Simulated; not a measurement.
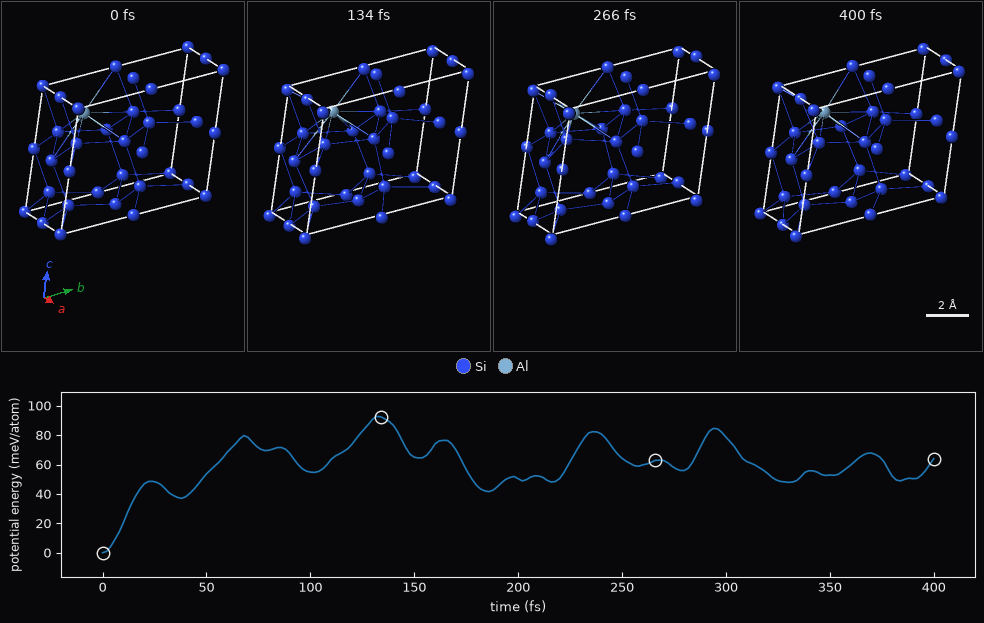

Molecular dynamics of Si with an interstitial Al (17 atoms in the cell), 400 fs long. Frames and the history of the run. The picture is a ball-and-stick view of the reduced simulation cell, seen slightly off an axis. Bonds to atoms that aren't drawn are left out. Lengths and directions refer to the drawn axes.

Method: DFT PBEsol, scalar-relativistic, plane waves, PAW. Set-up: plane-wave cutoff 150 eV; k-point mesh 2 × 2 × 2; Fermi-Dirac smearing 0.02 eV; spin collinear; low-accuracy preset; Langevin thermostat (NVT); set temperature 600 K; time step 2 fs; friction 0.05 per fs.

> What do the frames and curves show?

Over the second half the temperature averages 572 K (spread ±91 K). The potential energy in the second half lies on average 60.7 meV per atom above the first frame. In the second half of the run the atoms are, in the root-mean-square, this far from where they began (common drift taken out): Si 0.17 Å, Al 0.15 Å. That is small against the typical shortest distance between atoms in the first frame, about 2.3 Å: the atoms vibrate about their sites and the arrangement holds. The plane-wave cutoff is below what these potentials need, so energies and forces are off.

Limits of the set-up: the k-point mesh is coarse for a cell with partly filled bands; the cutoff lies below the recommended one; the program's low-accuracy preset was used; the periodic images lie only 7.7 Å apart, so the values are limited by the cell's size.

PAW datasets: the set soft_1.

Time and hardware: a run of the PBEsol dynamics calculation behind this (17 atoms in its input) took 5.8 min of wall time on one thread of Arm Neoverse V1, with a peak memory of 0.32 GiB. Launch command: `dft run input.yaml --threads 1 --pin off --max-ram 3072MiB --backend cpu --events-out ev --progress --plain --runs-dir out`. The host was shared, and the program was a development build.
